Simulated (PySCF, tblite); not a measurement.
# C₂H₄SeSi: diradical character

What do calculations give for the diradical character of C₂H₄SeSi (`C=C[Si][SeH]`)?

Programs: tblite 0.8.0 and PySCF 2.14.0, with routines of our own; each step states its level. All values are computed. Atoms count from 0.

## Step 1: The starting structure

8 atoms, charge 0, high-spin multiplicity 3; geometry from: distance geometry.

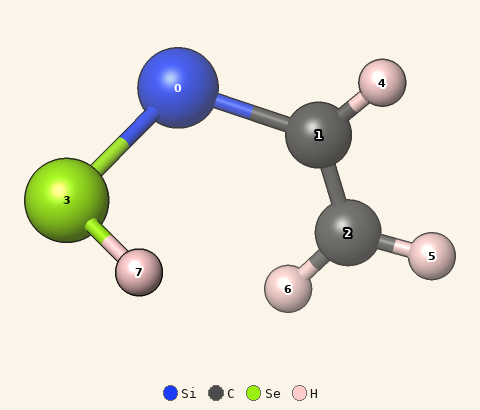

The starting geometry (silicon blue, carbon dark grey, selenium green, hydrogen pink).

## Step 2: Optimising the geometry with GFN2-xTB, multiplicity 3

What the job is given:

```
{"job": {"kind": "relax", "method": "GFN2-xTB"}, "charge": 0, "multiplicity": 3}
Si     0.353700    -1.726600     0.174300
C     -0.718600    -0.295300     0.633100
C     -1.034700     0.674800    -0.221200
Se     2.352200    -1.036300    -0.656200
H     -1.129400    -0.207500     1.639600
H     -1.668200     1.491400     0.102200
H     -0.654600     0.643800    -1.243100
H      2.499500     0.455700    -0.273200
```

Started as:

```bash
$ OMP_NUM_THREADS=1 python exch_run.py task.json out
```

The driver reads the jobs from task.json and runs them one after another.

Output:

```text
step      E/eV     max force
  0    -301.55264    2.826
  1    -301.65943    1.902
  2    -301.73489    0.935
  3    -301.80112    0.631
  4    -301.81960    0.618
  5    -301.88518    0.588
  6    -301.90406    0.550
  7    -301.91967    0.464
  8    -301.94080    0.413
  9    -301.95536    0.417
 10    -301.96525    0.317
 11    -301.97278    0.253
 12    -301.97679    0.220
 13    -301.98504    0.274
 14    -301.99604    0.333
 15    -302.00661    0.318
 16    -302.01603    0.354
 17    -302.02685    0.403
 18    -302.03860    0.459
 19    -302.05126    0.328
 20    -302.06051    0.284
 21    -302.06581    0.194
 22    -302.06991    0.267
 23    -302.07538    0.269
 24    -302.08109    0.204
 25    -302.08431    0.152
 26    -302.08780    0.285
 27    -302.09118    0.176
 28    -302.09607    0.128
 29    -302.09739    0.121
 30    -302.09975    0.117
 31    -302.10092    0.109
 32    -302.10232    0.114
 33    -302.10320    0.124
 34    -302.10416    0.129
 35    -302.10539    0.116
 36    -302.10671    0.113
 37    -302.10768    0.081
 38    -302.10825    0.073
 39    -302.10873    0.072
 40    -302.10934    0.086
 41    -302.10997    0.086
 42    -302.11045    0.065
 43    -302.11077    0.053
 44    -302.11112    0.068
 45    -302.11166    0.083
 46    -302.11246    0.089
 47    -302.11324    0.079
 48    -302.11368    0.044
 49    -302.11385    0.043
 50    -302.11398    0.041
 51    -302.11418    0.043
 52    -302.11442    0.043
 53    -302.11460    0.037
 54    -302.11471    0.025
 55    -302.11477    0.021
 56    -302.11482    0.022
 57    -302.11487    0.025
 58    -302.11495    0.029
 59    -302.11512    0.044
 60    -302.11548    0.063
 61    -302.11614    0.091
 62    -302.11701    0.118
 63    -302.11797    0.121
 64    -302.11896    0.103
 65    -302.11958    0.097
 66    -302.12028    0.077
 67    -302.12077    0.049
 68    -302.12102    0.033
 69    -302.12106    0.029
 70    -302.12115    0.019
```

The steps of the relaxation: (not every step is listed)

```csv
step,energy from step 0 (eV),largest force (eV/Å)
0,0.0000,2.8257
1,-0.1068,1.9019
2,-0.1823,0.9354
3,-0.2485,0.6310
4,-0.2670,0.6177
5,-0.3325,0.5878
6,-0.3514,0.5496
7,-0.3670,0.4635
8,-0.3882,0.4132
13,-0.4324,0.2742
18,-0.4860,0.4589
23,-0.5227,0.2691
28,-0.5434,0.1281
33,-0.5506,0.1241
38,-0.5556,0.0727
43,-0.5581,0.0531
48,-0.5610,0.0445
53,-0.5620,0.0371
58,-0.5623,0.0287
63,-0.5653,0.1214
65,-0.5669,0.0973
66,-0.5676,0.0773
67,-0.5681,0.0486
68,-0.5684,0.0326
69,-0.5684,0.0287
70,-0.5685,0.0193
```

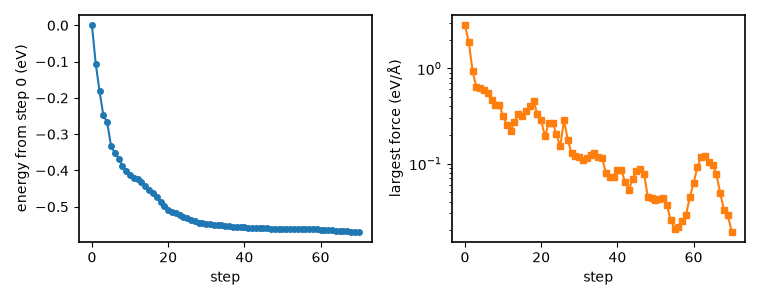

Energy and force, step by step.

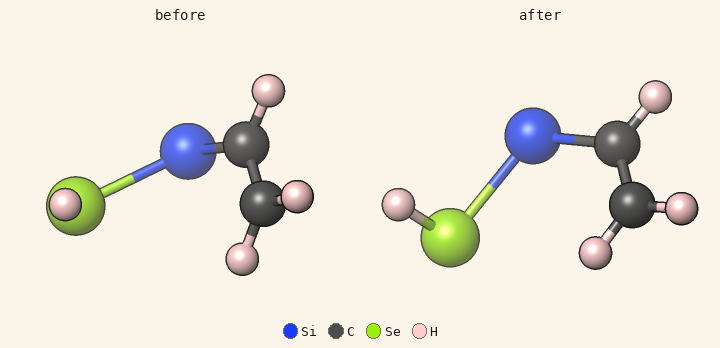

The geometry before (left) and after (right).

Close pairs (by a distance rule), those that changed most:

```csv
bond,before (Å),after (Å),change (Å)
Se3–H7,1.547,1.447,-0.100
Si0–Se3,2.272,2.341,+0.069
Si0–C1,1.846,1.861,+0.014
C2–H6,1.091,1.078,-0.013
C1–H4,1.091,1.080,-0.010
C1–C2,1.331,1.339,+0.008
C2–H5,1.083,1.077,-0.005
```

The end geometry stands in the next job.

## Step 3: Geometry optimisation at PBE0-D3(BJ)/def2-SVP, multiplicity 3

What the job is given:

```
{"job": {"kind": "geom", "xc": "PBE0", "basis": "def2-SVP", "d3": "d3bj", "grid": 1, "mult": 3}, "charge": 0, "multiplicity": 3}
Si     0.696386    -1.293285     0.621177
C     -0.833599    -0.238881     0.717458
C     -1.115777     0.719899    -0.173691
Se     2.180812    -0.896744    -1.144550
H     -1.517898    -0.435024     1.530231
H     -2.011572     1.314323    -0.102303
H     -0.458247     0.940749    -0.998874
H      3.077909    -0.092213    -0.343078
```

Output:

```text
step   0  E = -2768.64340513  max force = 0.016710
step   1  E = -2768.64564684  max force = 0.004459
step   2  E = -2768.64579521  max force = 0.001625
step   3  E = -2768.64589246  max force = 0.000389
step   4  E = -2768.64589828  max force = 0.000158
optimisation converged
```

Wall time 48 s (1 thread of Arm Neoverse N1, shared host).

Step by step:

```csv
step,energy from step 0 (eV),largest force component (eV/Å)
0,0.0000,0.8593
1,-0.0610,0.2293
2,-0.0650,0.0836
3,-0.0677,0.0200
4,-0.0678,0.0081
```

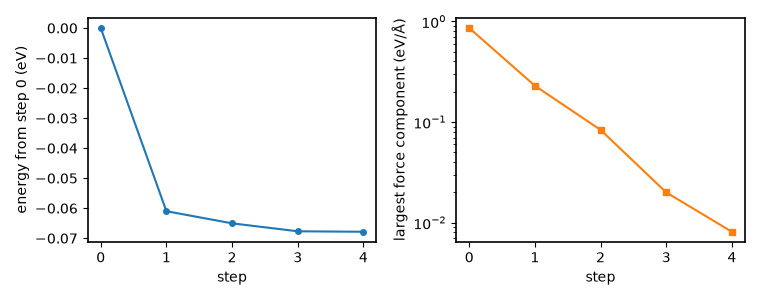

Energy and largest force along the relaxation.

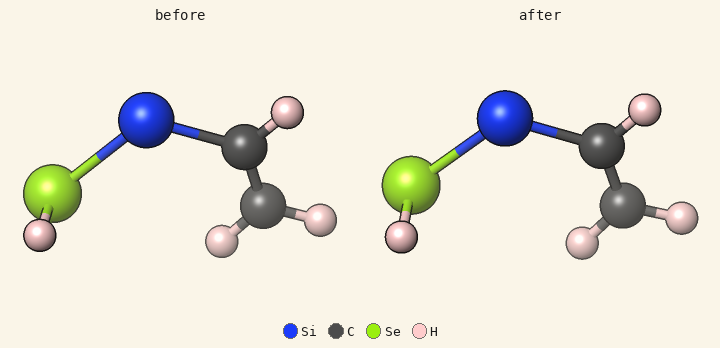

The geometry before (left) and after (right).

Close pairs (by a distance rule), those that changed most:

```csv
bond,before (Å),after (Å),change (Å)
Si0–Se3,2.341,2.270,-0.071
Se3–H7,1.447,1.477,+0.030
Si0–C1,1.861,1.842,-0.018
C2–H5,1.077,1.095,+0.017
C1–H4,1.080,1.098,+0.017
C2–H6,1.078,1.095,+0.017
C1–C2,1.339,1.350,+0.011
```

The final coordinates are the input of the step that follows.

```csv
at the end point,value
point group (found at 0.08 Å tolerance),C1
dipole moment (D),n/a
⟨S²⟩,2.021
```

## Step 4: Relaxing the molecule at PBE0-D3(BJ)/def2-SVP, multiplicity 1 (broken symmetry allowed)

What the job is given:

```
{"job": {"kind": "geom", "xc": "PBE0", "basis": "def2-SVP", "d3": "d3bj", "grid": 1, "mult": 1, "from_first": true, "bs": true}, "charge": 0, "multiplicity": 1}
Si     0.707845    -1.299409     0.618748
C     -0.801419    -0.245621     0.698492
C     -1.108240     0.745447    -0.165436
Se     2.162899    -1.010123    -1.098981
H     -1.491557    -0.464942     1.523662
H     -2.029621     1.326458    -0.054573
H     -0.455268     1.002609    -1.005575
H      3.033375    -0.035595    -0.409968
```

Output:

```text
step   0  E = -2768.65643358  max force = 0.031999
step   1  E = -2768.66503158  max force = 0.019263
step   2  E = -2768.66855449  max force = 0.010076
step   3  E = -2768.67034787  max force = 0.008692
step   4  E = -2768.67553129  max force = 0.020719
step   5  E = -2768.67867921  max force = 0.031380
step   6  E = -2768.68095184  max force = 0.015916
step   7  E = -2768.68713165  max force = 0.015910
step   8  E = -2768.68949825  max force = 0.005554
step   9  E = -2768.68999240  max force = 0.001369
step  10  E = -2768.69004452  max force = 0.000494
step  11  E = -2768.69005561  max force = 0.000216
optimisation converged
```

It took 2 min on 1 thread of Arm Neoverse N1, shared host.

Step by step:

```csv
step,energy from step 0 (eV),largest force component (eV/Å)
0,0.0000,1.6455
1,-0.2340,0.9905
2,-0.3298,0.5181
3,-0.3786,0.4470
4,-0.5197,1.0654
5,-0.6053,1.6136
6,-0.6672,0.8184
7,-0.8353,0.8181
8,-0.8997,0.2856
9,-0.9132,0.0704
10,-0.9146,0.0254
11,-0.9149,0.0111
```

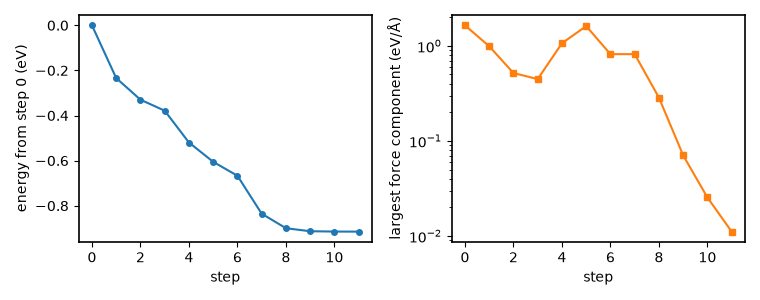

Energy and force, step by step.

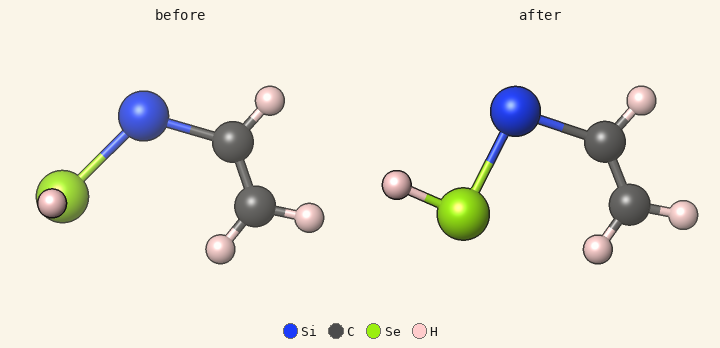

Before and after, at one scale.

Distances of close pairs at the start and the end, largest changes first:

```csv
bond,before (Å),after (Å),change (Å)
Si0–C1,1.842,1.902,+0.060
Si0–Se3,2.270,2.282,+0.013
C1–C2,1.350,1.342,-0.008
Se3–H7,1.477,1.471,-0.006
C1–H4,1.098,1.101,+0.003
C2–H6,1.095,1.097,+0.002
C2–H5,1.095,1.097,+0.002
```

The end geometry:

```csv
atom,x (Å),y (Å),z (Å)
Si0,0.92214,-1.07813,0.90155
C1,-0.76580,-0.22737,0.68881
C2,-1.15048,0.71905,-0.18157
Se3,1.94905,-0.21300,-0.94392
H4,-1.52141,-0.55415,1.41956
H5,-2.16240,1.14207,-0.17655
H6,-0.47373,1.12497,-0.94374
H7,3.22063,-0.89463,-0.65777
```

```csv
at the end point,value
point group (found at 0.08 Å tolerance),C1
dipole moment (D),n/a
⟨S²⟩,0.000
```

## Step 5: Diradical character: CASSCF and SC-NEVPT2/def2-SVP (2,2), geometry of multiplicity 3

Settings changed since step 4:

```diff
@@ -1,2 +1,2 @@
-{"job": {"kind": "geom", "xc": "PBE0", "basis": "def2-SVP", "d3": "d3bj", "grid": 1, "mult": 1, "from_first": true, "bs": true}, "charge": 0, "multiplicity": 1}
+{"job": {"kind": "cas", "basis": "def2-SVP", "active": "magnetic"}, "charge": 0, "high_spin_multiplicity": 3}
 Si     0.707845    -1.299409     0.618748
```

Method: CASSCF and SC-NEVPT2/def2-SVP spin states, gas phase.

Output:

```text
start orbitals: natural orbitals of the high-spin HF determinant (converged)
active space: 2 electrons in 2 orbitals, 31 closed; orbitals optimised for multiplicities 3 1
macro   0  E = -2766.3211822229  dE =  0.000e+00  |g| = 1.878e-01
macro   1  E = -2766.3297428274  dE = -8.561e-03  |g| = 7.301e-02
macro   2  E = -2766.3316608655  dE = -1.918e-03  |g| = 4.119e-02
macro   3  E = -2766.3319905267  dE = -3.297e-04  |g| = 1.681e-02
macro   4  E = -2766.3320634542  dE = -7.293e-05  |g| = 6.453e-03
macro   5  E = -2766.3320707347  dE = -7.281e-06  |g| = 2.882e-03
macro   6  E = -2766.3320719779  dE = -1.243e-06  |g| = 7.240e-04
macro   7  E = -2766.3320720825  dE = -1.046e-07  |g| = 1.997e-04
macro   8  E = -2766.3320720913  dE = -8.878e-09  |g| = 7.545e-05
CASSCF converged, mean energy = -2766.3320720913
2S+1 = 3  root 0  E(CAS) = -2766.32450881  E(NEVPT2) = -2766.88737538  occupations 1.000 1.000
2S+1 = 1  root 0  E(CAS) = -2766.33963537  E(NEVPT2) = -2766.90721165  occupations 1.864 0.136
2S+1 = 1  root 1  E(CAS) = -2766.21907338  E(NEVPT2) = -2766.83923226  occupations 1.028 0.972
2S+1 = 1  root 2  E(CAS) = -2766.13016208  E(NEVPT2) = -2766.74859218  occupations 1.864 0.136
D(spin-spin) = -0.1904 cm-1, E/D = 0.215
D(spin-orbit) = -0.5809 cm-1, D(total) = -0.4326 cm-1, E/D = 0.169
```

It took 7.1 s on 1 thread of Arm Neoverse N1, shared host.

Key values:

```csv
quantity,value
low less high spin (NEVPT2),-12.4 kcal/mol
diradical index y0,0.14
zero-field D,-0.433 cm⁻¹
```

Mulliken spin populations of the high-spin state:

```csv
atom,value (e)
Si0,1.81
C1,0.02
C2,0.07
Se3,0.09
H4,0.00
H5,0.00
H6,0.00
H7,0.01
```

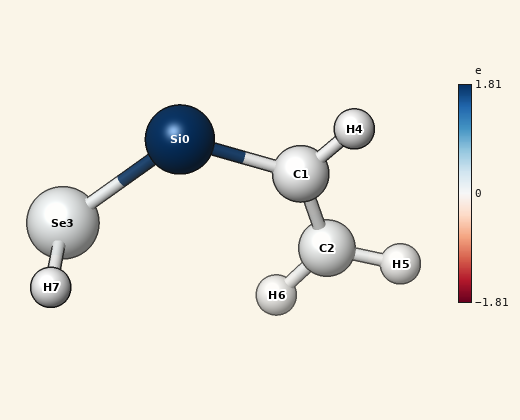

Mulliken spin populations of the high-spin state, as colours on the atoms.

## Step 6: Diradical character: CASSCF and SC-NEVPT2/def2-SVP (4,4), geometry of multiplicity 3

Settings changed since step 5:

```diff
@@ -1,2 +1,2 @@
-{"job": {"kind": "cas", "basis": "def2-SVP", "active": "magnetic"}, "charge": 0, "high_spin_multiplicity": 3}
+{"job": {"kind": "cas", "basis": "def2-SVP", "active": "natural", "max": 8}, "charge": 0, "high_spin_multiplicity": 3}
 Si     0.707845    -1.299409     0.618748
```

With the program's defaults for keys left out, this is: CASSCF and SC-NEVPT2/def2-SVP spin states, gas phase.

Output:

```text
start orbitals: natural orbitals of the high-spin HF determinant (converged)
active space: 4 electrons in 4 orbitals, 30 closed; orbitals optimised for multiplicities 3 1
macro   0  E = -2766.3550000879  dE =  0.000e+00  |g| = 1.406e-01
macro   1  E = -2766.3594447618  dE = -4.445e-03  |g| = 4.316e-02
macro   2  E = -2766.3600422110  dE = -5.974e-04  |g| = 1.642e-02
macro   3  E = -2766.3601055082  dE = -6.330e-05  |g| = 6.313e-03
macro   4  E = -2766.3601198309  dE = -1.432e-05  |g| = 2.389e-03
macro   5  E = -2766.3601212302  dE = -1.399e-06  |g| = 1.180e-03
macro   6  E = -2766.3601214024  dE = -1.722e-07  |g| = 4.866e-04
macro   7  E = -2766.3601214208  dE = -1.845e-08  |g| = 1.335e-04
CASSCF converged, mean energy = -2766.3601214208
2S+1 = 3  root 0  E(CAS) = -2766.35335491  E(NEVPT2) = -2766.89263123  occupations 1.911 1.000 1.000 0.089
2S+1 = 3  root 1  E(CAS) = -2766.20998068  E(NEVPT2) = -2766.76482195  occupations 1.893 1.016 1.000 0.090
2S+1 = 1  root 0  E(CAS) = -2766.36688793  E(NEVPT2) = -2766.91056389  occupations 1.910 1.863 0.149 0.078
2S+1 = 1  root 1  E(CAS) = -2766.26340182  E(NEVPT2) = -2766.84664721  occupations 1.883 1.017 0.982 0.118
2S+1 = 1  root 2  E(CAS) = -2766.19363101  E(NEVPT2) = -2766.75344756  occupations 1.305 1.146 0.996 0.554
D(spin-spin) = -0.1859 cm-1, E/D = 0.233
D(spin-orbit) = -1.1152 cm-1, D(total) = -0.9628 cm-1, E/D = 0.073
```

It took 4.2 s on 1 thread of Arm Neoverse N1, shared host.

From this job:

```csv
quantity,value
low less high spin (NEVPT2),-11.3 kcal/mol
diradical index y0,0.15
zero-field D,-0.963 cm⁻¹
```

## Step 7: Diradical character: HF/def2-SVP, geometry of multiplicity 3

Settings changed since step 6:

```diff
@@ -1,2 +1,2 @@
-{"job": {"kind": "cas", "basis": "def2-SVP", "active": "natural", "max": 8}, "charge": 0, "high_spin_multiplicity": 3}
+{"job": {"kind": "bs", "xc": "HF", "basis": "def2-SVP", "rks": true, "grid": 1}, "charge": 0, "high_spin_multiplicity": 3}
 Si     0.707845    -1.299409     0.618748
```

Level: HF/def2-SVP high-spin, broken-symmetry and restricted single points, gas phase.

Output:

```text
high-spin state, multiplicity 3
final grid: 68904 points
cycle   1  E = -2766.2504189632  dE = -5.361e-01  |g| = 2.394e-01  |ddm| = 2.158e+00
cycle   2  E = -2766.3142791615  dE = -6.386e-02  |g| = 9.443e-02  |ddm| = 4.749e-01
cycle   3  E = -2766.3276166003  dE = -1.334e-02  |g| = 5.018e-02  |ddm| = 2.114e-01
cycle   4  E = -2766.3324365631  dE = -4.820e-03  |g| = 2.549e-02  |ddm| = 1.217e-01
cycle   5  E = -2766.3341325798  dE = -1.696e-03  |g| = 1.591e-02  |ddm| = 6.756e-02
cycle   6  E = -2766.3351577299  dE = -1.025e-03  |g| = 1.046e-02  |ddm| = 6.188e-02
cycle   7  E = -2766.3357085330  dE = -5.508e-04  |g| = 7.921e-03  |ddm| = 4.250e-02
cycle   8  E = -2766.3360871609  dE = -3.786e-04  |g| = 5.743e-03  |ddm| = 3.697e-02
cycle   9  E = -2766.3363815785  dE = -2.944e-04  |g| = 2.615e-03  |ddm| = 4.955e-02
cycle  10  E = -2766.3364230827  dE = -4.150e-05  |g| = 9.984e-04  |ddm| = 1.853e-02
cycle  11  E = -2766.3364275553  dE = -4.473e-06  |g| = 4.626e-04  |ddm| = 5.481e-03
cycle  12  E = -2766.3364284329  dE = -8.777e-07  |g| = 1.896e-04  |ddm| = 2.655e-03
cycle  13  E = -2766.3364285652  dE = -1.323e-07  |g| = 8.389e-05  |ddm| = 1.081e-03
cycle  14  E = -2766.3364285864  dE = -2.111e-08  |g| = 3.922e-05  |ddm| = 4.100e-04
cycle  15  E = -2766.3364285909  dE = -4.496e-09  |g| = 2.108e-05  |ddm| = 1.606e-04
converged SCF energy = -2766.3364285909

broken-symmetry state, M_S = 0, start: spins of the second site flipped
final grid: 33992 points
cycle   1  E = -2766.3024443037  dE = -1.643e-02  |g| = 4.875e-02  |ddm| = 2.411e-01
cycle   2  E = -2766.3080285766  dE = -5.584e-03  |g| = 3.247e-02  |ddm| = 1.319e-01
cycle   3  E = -2766.3132351580  dE = -5.207e-03  |g| = 2.393e-02  |ddm| = 1.686e-01
cycle   4  E = -2766.3159690808  dE = -2.734e-03  |g| = 2.266e-02  |ddm| = 9.733e-02
cycle   5  E = -2766.3196844506  dE = -3.715e-03  |g| = 2.159e-02  |ddm| = 1.358e-01
cycle   6  E = -2766.3238192271  dE = -4.135e-03  |g| = 2.065e-02  |ddm| = 1.557e-01
cycle   7  E = -2766.3292050841  dE = -5.386e-03  |g| = 1.799e-02  |ddm| = 2.178e-01
cycle   8  E = -2766.3352454929  dE = -6.040e-03  |g| = 1.155e-02  |ddm| = 3.237e-01
cycle   9  E = -2766.3367325620  dE = -1.487e-03  |g| = 7.135e-03  |ddm| = 1.360e-01
cycle  10  E = -2766.3373866589  dE = -6.541e-04  |g| = 3.556e-03  |ddm| = 1.221e-01
cycle  11  E = -2766.3374662510  dE = -7.959e-05  |g| = 1.820e-03  |ddm| = 3.668e-02
cycle  12  E = -2766.3374862696  dE = -2.002e-05  |g| = 1.330e-03  |ddm| = 1.683e-02
cycle  13  E = -2766.3374936826  dE = -7.413e-06  |g| = 1.085e-03  |ddm| = 8.887e-03
cycle  14  E = -2766.3375012022  dE = -7.520e-06  |g| = 6.791e-04  |ddm| = 9.199e-03
cycle  15  E = -2766.3375038562  dE = -2.654e-06  |g| = 6.345e-04  |ddm| = 6.655e-03
cycle  16  E = -2766.3375071695  dE = -3.313e-06  |g| = 2.626e-04  |ddm| = 7.781e-03
cycle  17  E = -2766.3375077160  dE = -5.465e-07  |g| = 1.876e-04  |ddm| = 1.756e-03
cycle  18  E = -2766.3375081784  dE = -4.624e-07  |g| = 1.423e-04  |ddm| = 2.144e-03
cycle  19  E = -2766.3375084738  dE = -2.954e-07  |g| = 1.081e-04  |ddm| = 1.673e-03
cycle  20  E = -2766.3375086383  dE = -1.645e-07  |g| = 8.996e-05  |ddm| = 1.149e-03
cycle  21  E = -2766.3375088088  dE = -1.705e-07  |g| = 6.526e-05  |ddm| = 1.459e-03
cycle  22  E = -2766.3375089220  dE = -1.131e-07  |g| = 4.174e-05  |ddm| = 1.434e-03
cycle  23  E = -2766.3375089617  dE = -3.976e-08  |g| = 2.766e-05  |ddm| = 8.516e-04
cycle  24  E = -2766.3375089801  dE = -1.832e-08  |g| = 1.499e-05  |ddm| = 6.849e-04
cycle  25  E = -2766.3375089848  dE = -4.747e-09  |g| = 7.861e-06  |ddm| = 3.721e-04
converged SCF energy = -2766.3375089848

<S^2> high spin = 2.1869, broken symmetry = 0.6838
E(HS) - E(BS) = 237.12 cm-1
J_noodleman = -237.12 cm-1
J_unprojected = -118.56 cm-1
J_yamaguchi = -157.76 cm-1

restricted closed-shell singlet
final grid: 33992 points
cycle   1  E = -2766.3257635504  dE = -1.526e-02  |g| = 7.247e-02  |ddm| = 5.501e-01
cycle   2  E = -2766.3271635566  dE = -1.400e-03  |g| = 3.731e-02  |ddm| = 1.312e-01
cycle   3  E = -2766.3275755664  dE = -4.120e-04  |g| = 6.325e-03  |ddm| = 4.108e-02
cycle   4  E = -2766.3276109722  dE = -3.541e-05  |g| = 2.810e-03  |ddm| = 1.825e-02
cycle   5  E = -2766.3276172476  dE = -6.275e-06  |g| = 8.926e-04  |ddm| = 7.941e-03
cycle   6  E = -2766.3276186737  dE = -1.426e-06  |g| = 3.798e-04  |ddm| = 4.527e-03
cycle   7  E = -2766.3276190410  dE = -3.673e-07  |g| = 2.129e-04  |ddm| = 2.222e-03
cycle   8  E = -2766.3276191900  dE = -1.491e-07  |g| = 1.159e-04  |ddm| = 1.499e-03
cycle   9  E = -2766.3276192401  dE = -5.006e-08  |g| = 4.410e-05  |ddm| = 1.068e-03
cycle  10  E = -2766.3276192463  dE = -6.233e-09  |g| = 1.523e-05  |ddm| = 4.023e-04
converged SCF energy = -2766.3276192463
```

It took 5.6 s on 1 thread of Arm Neoverse N1, shared host.

The high-spin determinant is itself spin-contaminated (⟨S²⟩ 2.19 against 2.00), which the projection doesn't allow for.

From this job:

```csv
quantity,value
J (Yamaguchi),-158 cm⁻¹
"low less high spin, projected",-1.0 kcal/mol
closed shell less high spin (no spin gap: the broken-symmetry state lies far lower),5.5 kcal/mol
```

(Part 1 of 4 ends here.)
